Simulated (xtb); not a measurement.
**Energy and gradient calculation, with input and output: CH₄BrNSi**

CH₄BrNSi, SMILES C=N[SiH2]Br, computed with GFN2-xTB (xtb 6.7.1).

The geometry was optimised with GFN2-xTB.

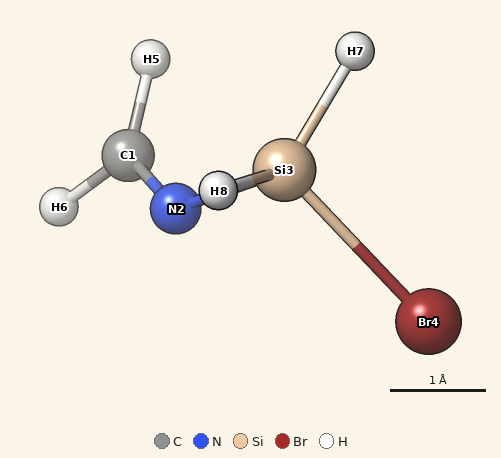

Fig. 1: The structure as given in the input (ball-and-stick view, seen at a tilt; atoms are numbered from 1 in the order of the input). Bond lengths as drawn: Br–Si 2.21 Å, C–H 1.09 Å, C–N 1.25 Å, H–Si 1.45 to 1.46 Å and N–Si 1.71 Å.

**Results in brief**

| quantity | value |
| --- | --- |
| outcome | converged |
| electrons treated | 24 |
| total energy | −12.948066 hartree |
| dispersion energy | −0.005177 hartree |
| basis functions | 32 |
| largest force | 0.022 eV/Å |
| HOMO | −10.84 eV |
| LUMO | −8.07 eV |
| dipole moment | 6.55 D |
| hardware | 1 thread of Intel Xeon (Sapphire Rapids), 192 GiB of memory available, shared host |
| peak memory | 0.07 GiB |

**Input file (struc.xyz)**
```
8
start
C     -0.194759     1.580588     0.070432
N     -0.345183     0.398653     0.432724
Si     0.323438    -1.121701     0.015817
Br    -1.466148    -2.283240    -0.575359
H      0.507006     1.913125    -0.699718
H     -0.792390     2.357532     0.539961
H      1.244427    -1.238808    -1.107191
H      0.815809    -1.663249     1.267535
```

Launch command:
```bash
xtb struc.xyz --grad --gfn 2 --json | tee xtb.out
```

**Log**
```
* xtb version 6.7.1
   ID    Z sym.   atoms
    1    6 C      1
    2    7 N      2
    3   14 Si     3
    4   35 Br     4
    5    1 H      5-8

           -------------------------------------------------
          |                Calculation Setup                |
           -------------------------------------------------

          program call               : xtb struc.xyz --grad --gfn 2 --json
          coordinate file            : struc.xyz
          omp threads                :                     1

           -------------------------------------------------
          |                 G F N 2 - x T B                 |
           -------------------------------------------------

      * Hamiltonian:
        H0-scaling (s, p, d)           1.850000    2.230000    2.230000
        zeta-weighting                 0.500000
      * Dispersion:
        s8                             2.700000
        a1                             0.520000
        a2                             5.000000
        s9                             5.000000
      * Repulsion:
        kExp                           1.500000    1.000000
        rExp                           1.000000
      * Coulomb:
        alpha                          2.000000
        third order                    shell-resolved
        anisotropic                    true
        a3                             3.000000
        a5                             4.000000
        cn-shift                       1.200000
        cn-exp                         4.000000
        max-rad                        5.000000

          ...................................................
          :                      SETUP                      :
          :.................................................:
          :  # basis functions                  32          :
          :  # atomic orbitals                  30          :
          :  # shells                           14          :
          :  # electrons                        24          :
          :  max. iterations                   250          :
          :  Hamiltonian                  GFN2-xTB          :
          :  restarted?                      false          :
          :  GBSA solvation                  false          :
          :  PC potential                    false          :
          :  electronic temp.          300.0000000     K    :
          :  accuracy                    1.0000000          :
          :  -> integral cutoff          0.2500000E+02      :
          :  -> integral neglect         0.1000000E-07      :
          :  -> SCF convergence          0.1000000E-05 Eh   :
          :  -> wf. convergence          0.1000000E-03 e    :
          :  Broyden damping             0.4000000          :
          :  net charge                          0          :
          :  unpaired electrons                  0          :
          ...................................................

 iter      E             dE          RMSdq      gap      omega  full diag
   1    -13.0006273 -0.130006E+02  0.828E+00    3.27       0.0  T
   2    -13.0617668 -0.611395E-01  0.403E+00    3.13       1.0  T
   3    -13.0640622 -0.229535E-02  0.323E+00    2.76       1.0  T
   4    -13.0742089 -0.101468E-01  0.153E+00    2.85       1.0  T
   5    -13.0750815 -0.872578E-03  0.812E-01    2.70       1.0  T
   6    -13.0761753 -0.109374E-02  0.613E-01    2.80       1.0  T
   7    -13.0764636 -0.288315E-03  0.621E-01    2.76       1.0  T
   8    -13.0769655 -0.501955E-03  0.293E-01    2.79       1.0  T
   9    -13.0770434 -0.779210E-04  0.129E-01    2.78       1.0  T
  10    -13.0770698 -0.263232E-04  0.258E-02    2.78       1.4  T
  11    -13.0770712 -0.146255E-05  0.916E-03    2.77       3.9  T
  12    -13.0770714 -0.151908E-06  0.462E-03    2.77       7.7  T
  13    -13.0770714 -0.104082E-07  0.175E-03    2.77      20.2  T
  14    -13.0770714 -0.142637E-08  0.108E-03    2.77      32.6  T
  15    -13.0770714 -0.277672E-08  0.393E-04    2.77      90.0  T
  16    -13.0770714 -0.558696E-09  0.117E-04    2.77     301.2  T

   *** convergence criteria satisfied after 16 iterations ***

         #    Occupation            Energy/Eh            Energy/eV
      -------------------------------------------------------------
         1        2.0000           -0.8423677             -22.9220
       ...           ...                  ...                  ...
         6        2.0000           -0.5117256             -13.9248
         7        2.0000           -0.5002114             -13.6114
         8        2.0000           -0.4592389             -12.4965
         9        2.0000           -0.4475976             -12.1798
        10        2.0000           -0.4189363             -11.3998
        11        2.0000           -0.4169200             -11.3450
        12        2.0000           -0.3985170             -10.8442 (HOMO)
        13                         -0.2966116              -8.0712 (LUMO)
        14                         -0.1950010              -5.3062
        15                         -0.1899116              -5.1678
        16                         -0.1514445              -4.1210
        17                         -0.0725154              -1.9732
       ...                                ...                  ...
        30                          0.9650168              26.2594
      -------------------------------------------------------------
                  HL-Gap            0.1019054 Eh            2.7730 eV
             Fermi-level           -0.3475643 Eh           -9.4577 eV

 SCC (total)                   0 d,  0 h,  0 min,  0.048 sec
 SCC setup                      ...        0 min,  0.000 sec (  0.228%)
 Dispersion                     ...        0 min,  0.000 sec (  0.090%)
 classical contributions        ...        0 min,  0.000 sec (  0.040%)
 integral evaluation            ...        0 min,  0.001 sec (  2.835%)
 iterations                     ...        0 min,  0.044 sec ( 91.567%)
 molecular gradient             ...        0 min,  0.002 sec (  4.926%)
 printout                       ...        0 min,  0.000 sec (  0.275%)

         :::::::::::::::::::::::::::::::::::::::::::::::::::::
         ::                     SUMMARY                     ::
         :::::::::::::::::::::::::::::::::::::::::::::::::::::
         :: total energy             -12.948066459554 Eh    ::
         :: gradient norm              0.000564605773 Eh/a0 ::
         :: HOMO-LUMO gap              2.772986807655 eV    ::
         ::.................................................::
         :: SCC energy               -13.077068089773 Eh    ::
         :: -> isotropic ES            0.026720480822 Eh    ::
         :: -> anisotropic ES         -0.002603225226 Eh    ::
         :: -> anisotropic XC         -0.006947067439 Eh    ::
         :: -> dispersion             -0.005177392017 Eh    ::
         :: repulsion energy           0.129001630219 Eh    ::
         :: add. restraining           0.000000000000 Eh    ::
         :: total charge               0.000000000000 e     ::
         :::::::::::::::::::::::::::::::::::::::::::::::::::::

           -------------------------------------------------
          |                Property Printout                |
           -------------------------------------------------

    * Orbital Energies and Occupations

         #    Occupation            Energy/Eh            Energy/eV
      -------------------------------------------------------------
         1        2.0000           -0.8423677             -22.9220
         2        2.0000           -0.7292300             -19.8434
         3        2.0000           -0.6618063             -18.0087
         4        2.0000           -0.5821408             -15.8409
         5        2.0000           -0.5436917             -14.7946
         6        2.0000           -0.5117256             -13.9248
         7        2.0000           -0.5002114             -13.6114
         8        2.0000           -0.4592389             -12.4965
         9        2.0000           -0.4475976             -12.1798
        10        2.0000           -0.4189363             -11.3998
        11        2.0000           -0.4169200             -11.3450
        12        2.0000           -0.3985170             -10.8442 (HOMO)
        13                         -0.2966116              -8.0712 (LUMO)
        14                         -0.1950010              -5.3062
        15                         -0.1899116              -5.1678
        16                         -0.1514445              -4.1210
        17                         -0.0725154              -1.9732
        18                         -0.0506056              -1.3770
        19                         -0.0057104              -0.1554
        20                          0.0472283               1.2851
        21                          0.0475944               1.2951
        22                          0.0919402               2.5018
        23                          0.1009005               2.7456
       ...                                ...                  ...
        30                          0.9650168              26.2594
      -------------------------------------------------------------
                  HL-Gap            0.1019054 Eh            2.7730 eV
             Fermi-level           -0.3475643 Eh           -9.4577 eV

     #   Z          covCN         q      C6AA      α(0)
     1   6 C        2.806     0.064    26.553     8.442
     2   7 N        1.735    -0.273    27.851     7.809
     3  14 Si       3.537     0.516    98.988    19.184
     4  35 Br       0.832    -0.220   190.918    22.278
     5   1 H        0.924     0.024     2.670     2.555
     6   1 H        0.925     0.060     2.198     2.318
     7   1 H        0.920    -0.085     5.074     3.523
     8   1 H        0.922    -0.086     5.094     3.530

 Mol. C6AA /au·bohr⁶  :       1732.479819
 Mol. C8AA /au·bohr⁸  :      73786.725106
 Mol. α(0) /au        :         69.639468

Wiberg/Mayer (AO) data.
largest (>0.10) Wiberg bond orders for each atom

 ---------------------------------------------------------------------------
     #   Z sym  total        # sym  WBO       # sym  WBO       # sym  WBO
 ---------------------------------------------------------------------------
     1   6 C    3.951 --     2 N    1.993     6 H    0.957     5 H    0.956
     2   7 N    3.248 --     1 C    1.993     3 Si   1.118
     3  14 Si   3.984 --     2 N    1.118     4 Br   1.068     8 H    0.876
                             7 H    0.875
     4  35 Br   1.196 --     3 Si   1.068
     5   1 H    0.999 --     1 C    0.956
     6   1 H    0.996 --     1 C    0.957
     7   1 H    0.993 --     3 Si   0.875
     8   1 H    0.993 --     3 Si   0.876
 ---------------------------------------------------------------------------

Topologies differ in total number of bonds
Writing topology from bond orders to xtbtopo.mol

molecular dipole:
                 x           y           z       tot (Debye)
 q only:        0.679       0.667       0.042
   full:        1.937       1.678       0.286       6.555
molecular quadrupole (traceless):
                xx          xy          yy          xz          yz          zz
 q only:       -0.936      -3.998       0.492      -0.797      -1.231       0.444
  q+dip:       -3.202     -14.131      -2.601      -4.678      -5.325       5.803
   full:       -2.920     -13.271      -2.095      -3.305      -5.254       5.015

           -------------------------------------------------
          | TOTAL ENERGY              -12.948066459554 Eh   |
          | GRADIENT NORM               0.000564605773 Eh/α |
          | HOMO-LUMO GAP               2.772986807655 eV   |
           -------------------------------------------------

------------------------------------------------------------------------
------------------------------------------------------------------------
 total:
 *  cpu-time:     0 d,  0 h,  0 min,  0.024 sec
 * ratio c/w:     0.392 speedup
 SCF:
 *  cpu-time:     0 d,  0 h,  0 min,  0.010 sec
 * ratio c/w:     0.210 speedup
```

**Standard error**
```
normal termination of xtb
```

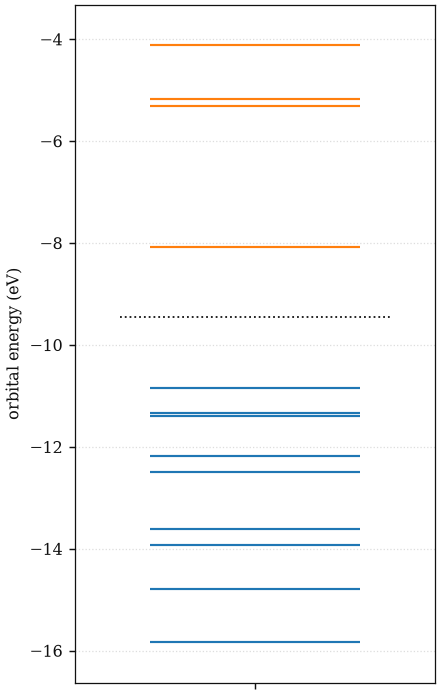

Fig. 2: Orbital energies near the frontier; the dotted line parts filled from empty levels, and levels within 0.02 eV of each other stand side by side. Highest filled −10.84 eV, lowest empty −8.07 eV, 2.77 eV apart.

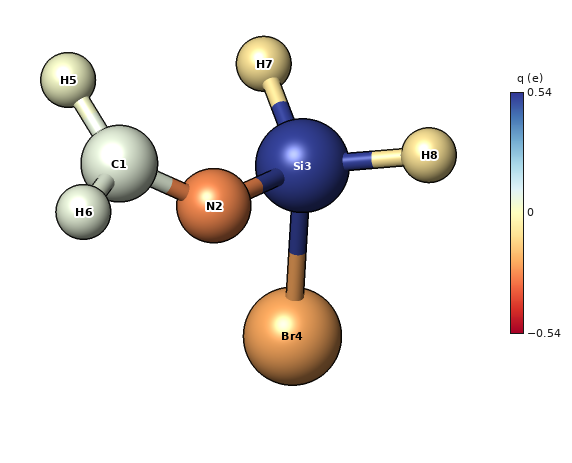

Fig. 3: Mulliken charges, as the colour of each atom (ball-and-stick view, seen at a tilt; atoms are numbered from 1 in the order of the input). By element: C +0.06, N −0.27, Si +0.52, Br −0.22 and H −0.09 to +0.06 e.
